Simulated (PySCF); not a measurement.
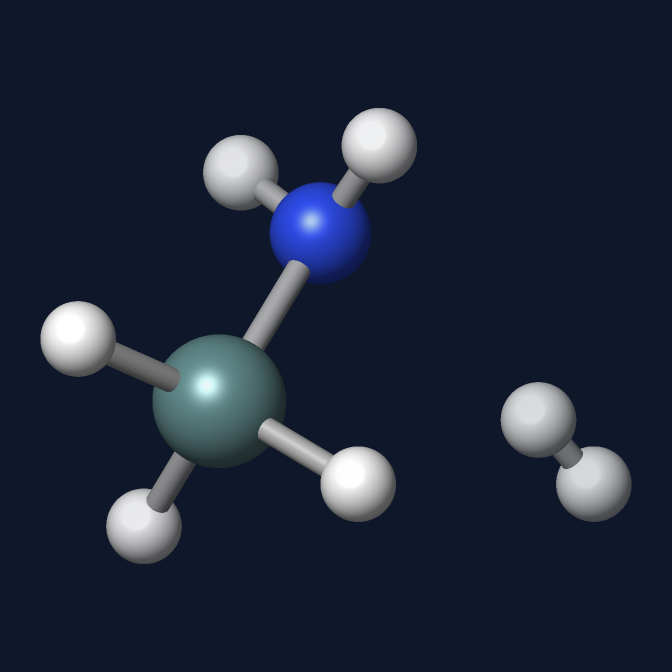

Ball-and-stick drawing of a structure. Every bond is drawn as one stick, whatever its order. Colours: germanium teal, hydrogen white, nitrogen blue.

Computed geometry: PBE0-D4/def2-TZVP optimisation. No frequency run is at hand to confirm it as a minimum.

Description:

It has 9 atoms: 1 germanium, 7 hydrogen and 1 nitrogen (GeH₇N). Judged by distances it falls into 2 fragments: GeH5N, H2. Coordination: 1 Ge tetrahedral; 1 N trigonal pyramidal.

Run time: the PBE0-D4/def2-TZVP run behind this (9 atoms in its input) needed 2.5 min of wall time on 4 threads of Arm Neoverse V2. The host was shared with other jobs, which can slow a run.
